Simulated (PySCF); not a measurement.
# H6OSeSi2: core binding energies at several levels of theory, part 4 of 4

PySCF 2.14.0. Atoms count from 0. The steps go on from the part before.

**10. Core-electron binding energies: SCAN, non-relativistic**

Job settings and geometry (Å):

```
{"job": {"kind": "xps", "x2c": false}, "charge": 0, "multiplicity": 1}
O     -2.188122     0.271011     0.799905
Si    -0.934173     0.373856    -0.300094
Si     0.905876    -0.789012     0.544358
Se     2.584147    -0.519416    -1.004018
H     -3.015882     0.697777     0.558783
H     -1.303036    -0.213526    -1.627753
H     -0.521019     1.796462    -0.542235
H      1.323296    -0.324628     1.902413
H      0.679413    -2.264104     0.580126
H      2.519907     0.950452    -0.932562
```

Method: delta-SCF UKS SCAN, pcX-2 on the ionised atom, pcseg-1 elsewhere, non-relativistic.

The program printed:

```text
ground state, core basis on atom 0 (O), 138 functions
  cycle   1  E = -3059.12635567  |g| = 8.25e-01
  cycle   2  E = -3058.67419678  |g| = 1.71e+00
  cycle   3  E = -3059.24358877  |g| = 1.22e-01
  cycle   4  E = -3059.24624599  |g| = 6.44e-02
  cycle   5  E = -3059.24760551  |g| = 1.53e-02
  cycle   6  E = -3059.24768032  |g| = 4.30e-03
  cycle   7  E = -3059.24768377  |g| = 1.53e-03
  cycle   8  E = -3059.24768605  |g| = 2.46e-04
  E(ground) = -3059.31674626 Eh
hole in O 1s of atom 0
  cycle   1  E = -3038.65024238  |g| = 2.21e+00
  cycle   2  E = -3036.18628845  |g| = 2.61e+00
  cycle   3  E = -3039.03783412  |g| = 7.85e-01
  cycle   4  E = -3039.37271113  |g| = 3.66e-01
  cycle   5  E = -3039.44729202  |g| = 1.59e-01
  cycle   6  E = -3039.46494725  |g| = 4.46e-02
  cycle   7  E = -3039.46648202  |g| = 9.39e-03
  cycle   8  E = -3039.46653869  |g| = 2.96e-03
  cycle   9  E = -3039.46654414  |g| = 1.14e-03
  cycle  10  E = -3039.46654596  |g| = 2.26e-04
  E(ion) = -3039.53690722 Eh   <S^2> = 0.7620   hole on atom = 1.000   binding energy = 538.237 eV
ground state, core basis on atom 1 (Si), 149 functions
  cycle   1  E = -3059.25870670  |g| = 6.61e-02
  cycle   2  E = -3059.25713791  |g| = 1.11e-01
  cycle   3  E = -3059.25942354  |g| = 8.48e-03
  cycle   4  E = -3059.25943435  |g| = 3.79e-03
  cycle   5  E = -3059.25944065  |g| = 7.48e-04
  cycle   6  E = -3059.25943793  |g| = 2.28e-04
  E(ground) = -3059.29026790 Eh
hole in Si 1s of atom 1
  cycle   1  E = -2990.47946079  |g| = 4.32e+00
  cycle   2  E = -2989.04056702  |g| = 2.47e+00
  cycle   3  E = -2982.00787450  |g| = 2.71e+00
  cycle   4  E = -2990.99776796  |g| = 1.08e+00
  cycle   5  E = -2991.49485871  |g| = 3.22e-01
  cycle   6  E = -2991.53155047  |g| = 8.00e-02
  cycle   7  E = -2991.53581642  |g| = 3.15e-02
  cycle   8  E = -2991.53636180  |g| = 1.34e-02
  cycle   9  E = -2991.53647382  |g| = 3.94e-03
  cycle  10  E = -2991.53648527  |g| = 8.34e-04
  cycle  11  E = -2991.53648594  |g| = 2.78e-04
  E(ion) = -2991.57408865 Eh   <S^2> = 0.7524   hole on atom = 1.000   binding energy = 1842.651 eV
hole in Si 2p of atom 1
  cycle   1  E = -3054.97178158  |g| = 1.23e+00
  cycle   2  E = -3053.49796374  |g| = 1.58e+00
  cycle   3  E = -3054.99301701  |g| = 6.27e-01
  cycle   4  E = -3055.28807163  |g| = 1.30e-01
  cycle   5  E = -3055.29049246  |g| = 1.41e-01
  cycle   6  E = -3055.29880936  |g| = 4.10e-02
  cycle   7  E = -3055.29946656  |g| = 1.13e-02
  cycle   8  E = -3055.29956518  |g| = 2.77e-03
  cycle   9  E = -3055.29957154  |g| = 9.66e-04
  cycle  10  E = -3055.29957130  |g| = 2.44e-04
  E(ion) = -3055.34171259 Eh   <S^2> = 0.7514   hole on atom = 1.002   binding energy = 107.446 eV
  2p3/2 = 107.208 eV   2p1/2 = 107.825 eV
ground state, core basis on atom 2 (Si), 149 functions
  cycle   1  E = -3059.25124795  |g| = 2.94e-02
  cycle   2  E = -3059.25123706  |g| = 2.26e-02
  cycle   3  E = -3059.25134421  |g| = 1.26e-02
  cycle   4  E = -3059.25136996  |g| = 3.21e-03
  cycle   5  E = -3059.25137417  |g| = 7.02e-04
  cycle   6  E = -3059.25137468  |g| = 2.30e-04
  E(ground) = -3059.28318101 Eh
hole in Si 1s of atom 2
  cycle   1  E = -2990.47326394  |g| = 4.32e+00
  cycle   2  E = -2990.16637841  |g| = 2.28e+00
  cycle   3  E = -2990.74641869  |g| = 9.96e-01
  cycle   4  E = -2991.41561061  |g| = 4.12e-01
  cycle   5  E = -2991.53586220  |g| = 9.82e-02
  cycle   6  E = -2991.54094638  |g| = 4.62e-02
  cycle   7  E = -2991.54233030  |g| = 1.37e-02
  cycle   8  E = -2991.54242015  |g| = 6.08e-03
  cycle   9  E = -2991.54243178  |g| = 2.13e-03
  cycle  10  E = -2991.54243704  |g| = 4.93e-04
  E(ion) = -2991.58138345 Eh   <S^2> = 0.7529   hole on atom = 1.000   binding energy = 1842.260 eV
hole in Si 2p of atom 2
  cycle   1  E = -3054.96296517  |g| = 1.23e+00
  cycle   2  E = -3054.51680343  |g| = 1.30e+00
  cycle   3  E = -3055.17299088  |g| = 4.00e-01
  cycle   4  E = -3055.28994344  |g| = 1.26e-01
  cycle   5  E = -3055.30044492  |g| = 3.95e-02
  cycle   6  E = -3055.30141059  |g| = 1.33e-02
  cycle   7  E = -3055.30148432  |g| = 6.13e-03
  cycle   8  E = -3055.30149811  |g| = 1.96e-03
  cycle   9  E = -3055.30149863  |g| = 4.48e-04
  E(ion) = -3055.34525282 Eh   <S^2> = 0.7531   hole on atom = 1.002   binding energy = 107.156 eV
  2p3/2 = 106.904 eV   2p1/2 = 107.522 eV
```

Wall time 24 s (1 thread of Arm Neoverse V1, shared host); peak memory 0.46 GiB.

The holes in one table. −ε is the ground-state orbital energy:

| hole | stands for | environment | ΔSCF (eV; 2p as the shell's mean) | −ε (eV) | ⟨S²⟩ |
| --- | --- | --- | --- | --- | --- |
| O1s on O0 | O0 | oxygen bonded to Si, H | 538.24 | 516.5 | 0.762 |
| Si1s on Si1 | Si1 | silicon bonded to O, Si, 2 H | 1842.65 | 1789.8 | 0.752 |
| Si2p on Si1 | Si1 | silicon bonded to O, Si, 2 H | 107.41 | 96.8 | 0.751 |
| Si1s on Si2 | Si2 | silicon bonded to Se, Si, 2 H | 1842.26 | 1789.7 | 0.753 |
| Si2p on Si2 | Si2 | silicon bonded to Se, Si, 2 H | 107.11 | 96.8 | 0.753 |

With the spin-orbit splitting: Si1 2p3/2 107.21, 2p1/2 107.83 eV; Si2 2p3/2 106.90, 2p1/2 107.52 eV. The table gives each 2p level as the mean over the whole 2p shell (two parts 2p3/2, one part 2p1/2), which differs a little from the single hole in the log.

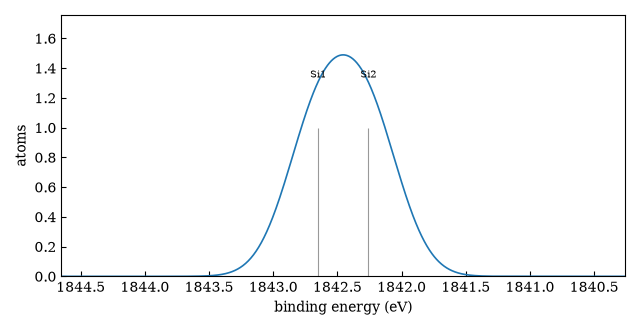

The Si1s photoelectron lines, weighted by the number of atoms. Lines are broadened to a width of 0.60 eV (Gaussian).

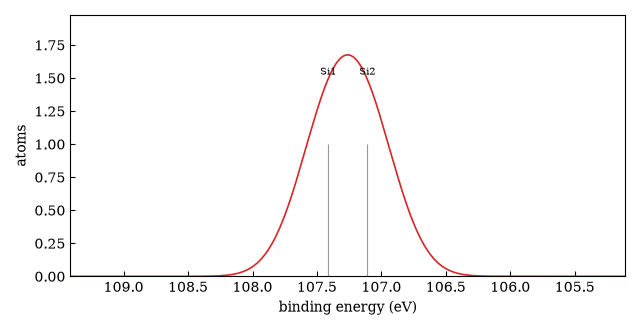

The Si2p photoelectron lines, weighted by the number of atoms. Lines are broadened to a width of 0.60 eV (Gaussian).

**11. Outcome**

This closing draws on all 4 parts.

```
                                           quantity                        value
                                        point group                           C1
               rotational constants (main isotopes)         8.29, 0.89, 0.83 GHz
                  Si1s binding energies, SCAN/pcX-2  Si1 1846.99, Si2 1846.60 eV
                  Si2p binding energies, SCAN/pcX-2    Si1 107.36, Si2 107.06 eV
                   O1s binding energies, SCAN/pcX-2                 O0 538.61 eV
                 Si1s binding energies, B3LYP/pcX-2  Si1 1845.64, Si2 1845.18 eV
                 Si2p binding energies, B3LYP/pcX-2    Si1 107.34, Si2 106.97 eV
                  O1s binding energies, B3LYP/pcX-2                 O0 538.40 eV
                  Si1s binding energies, PBE0/pcX-2  Si1 1844.83, Si2 1844.43 eV
                  Si2p binding energies, PBE0/pcX-2    Si1 107.04, Si2 106.71 eV
                   O1s binding energies, PBE0/pcX-2                 O0 537.89 eV
                   Si1s binding energies, PBE/pcX-2  Si1 1843.60, Si2 1843.24 eV
                   Si2p binding energies, PBE/pcX-2    Si1 106.64, Si2 106.34 eV
                    O1s binding energies, PBE/pcX-2                 O0 537.57 eV
                    Si1s binding energies, HF/pcX-2  Si1 1848.04, Si2 1847.52 eV
                    Si2p binding energies, HF/pcX-2    Si1 106.94, Si2 106.54 eV
                     O1s binding energies, HF/pcX-2                 O0 538.07 eV
                  Si1s binding energies, SCAN/pcX-1  Si1 1847.08, Si2 1846.63 eV
                  Si2p binding energies, SCAN/pcX-1    Si1 107.57, Si2 107.17 eV
                   O1s binding energies, SCAN/pcX-1                 O0 538.70 eV
              Si1s binding energies, SCAN/def2-TZVP  Si1 1850.84, Si2 1850.44 eV
              Si2p binding energies, SCAN/def2-TZVP    Si1 107.61, Si2 107.30 eV
               O1s binding energies, SCAN/def2-TZVP                 O0 539.28 eV
Si1s binding energies, SCAN/pcX-2, non-relativistic  Si1 1842.65, Si2 1842.26 eV
Si2p binding energies, SCAN/pcX-2, non-relativistic    Si1 107.41, Si2 107.11 eV
 O1s binding energies, SCAN/pcX-2, non-relativistic                 O0 538.24 eV
```

Single values in the summary come from the first sound run of each kind (SCAN/pcX-2), which need not be the best level. The start of the PBE0/def2-SVP relaxation was shaken at random by about 0.01 Å, so part of the energy gained, and of the first lengths quoted, undoes that. The optimisation took 7 steps and gained 0.325 eV; among the close pairs (by a distance rule), O0–Si1 changed most, from 1.616 to 1.671 Å. At SCAN/pcX-2: The Si1s levels kept as sound span 0.39 eV, from Si2 (silicon bonded to Se, Si, 2 H) up to Si1 (silicon bonded to O, Si, 2 H). At B3LYP/pcX-2: Si1 (silicon bonded to O, Si, 2 H) binds its Si2p electron 0.37 eV more tightly than Si2 (silicon bonded to Se, Si, 2 H). At PBE/pcX-2: Si1 (silicon bonded to O, Si, 2 H) binds its Si2p electron 0.30 eV more tightly than Si2 (silicon bonded to Se, Si, 2 H). At HF/pcX-2: The Si1s levels kept as sound span 0.52 eV, from Si2 (silicon bonded to Se, Si, 2 H) up to Si1 (silicon bonded to O, Si, 2 H). At HF/pcX-2: Si1 (silicon bonded to O, Si, 2 H) binds its Si2p electron 0.39 eV more tightly than Si2 (silicon bonded to Se, Si, 2 H). At SCAN/pcX-1: The Si2p levels kept as sound span 0.39 eV, from Si2 (silicon bonded to Se, Si, 2 H) up to Si1 (silicon bonded to O, Si, 2 H). At SCAN/pcX-2, non-relativistic: Si1 (silicon bonded to O, Si, 2 H) binds its Si1s electron 0.39 eV more tightly than Si2 (silicon bonded to Se, Si, 2 H).
